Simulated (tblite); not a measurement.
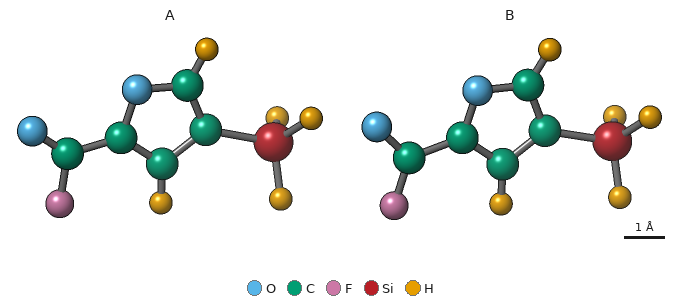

Two geometries of C5H5FO2Si, drawn at one scale. One is the start of a relaxation, the other its converged end. The picture is a ball-and-stick view, seen from a free direction.

These are results of tblite 0.8.0, GFN2-xTB geometry optimisation, gas phase, not measurements. 

**Which one is relaxed?**

Structure A is the relaxed one. The energy falls by 0.614 eV in 43 geometry steps. The largest move after the best rigid fit is that of an O atom, 0.16 Å. Largest moves by element: O 0.16 Å, F 0.15 Å, C 0.12 Å, H 0.09 Å, Si 0.06 Å. Among the contacts that change: C–O 1.276 → 1.183 Å, C–O 1.318 → 1.355 Å, C–C 1.376 → 1.411 Å, C–F 1.340 → 1.375 Å. Among the angles between lasting bonds that change: O–C–C 116.2° → 130.8°, F–C–C 122.9° → 109.8°, C–C–C 125.6° → 131.1°.

The GFN2-xTB geometry optimisation behind this (14 atoms in its input) took 0.29 s of wall time on one thread of Arm Neoverse V1, with a peak memory of 0.18 GiB. The host was shared, so the time is rough.
